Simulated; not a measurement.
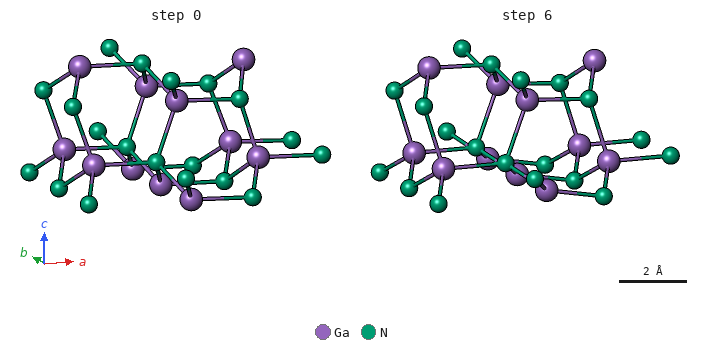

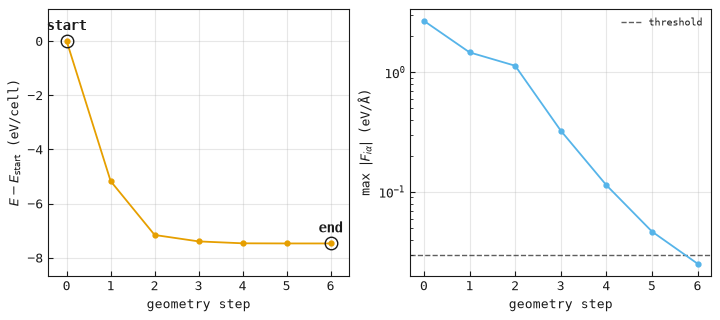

First and last geometry of a relaxation of a slab of composition Ga47N48, with the history of the run. A ball-and-stick model of the atoms within 5.0 Å of the atom that moves most (axes of the cell of the calculation, outlined in the plane, without the vacuum (origin shifted)), seen slightly off an axis.

Level of theory: DFT, PBEsol, PAW, plane waves. Settings: plane-wave cutoff 420 eV; k-point mesh 2 × 2 × 1; collinear spin; atoms relaxed in a fixed cell; force threshold 0.03 eV/Å; at most 80 steps.

Question: What do the curves and the structures tell?

Answer: It converged. The energy falls by 7.470 eV per cell of the calculation in 6 geometry steps. Largest force component: 2.7 eV/Å at the start, 0.025 eV/Å at the end. The atom that moves furthest relative to the layer's centre is a Ga atom (0.34 Å at 30° to the normal (+c side)). By element the largest moves are Ga 0.34 Å, N 0.27 Å. The lattice vectors keep their values. Among the contacts that change: Ga–N 1.992 → 1.812 Å, Ga–N 1.893 → 2.031 Å, Ga–N 1.935 → 1.812 Å, Ga–N 2.000 → 1.899 Å. Bond angles that change, for instance: Ga–N–Ga 112.2° → 99.2°, N–Ga–N 106.3° → 118.7°, Ga–N–Ga 111.5° → 99.2°.
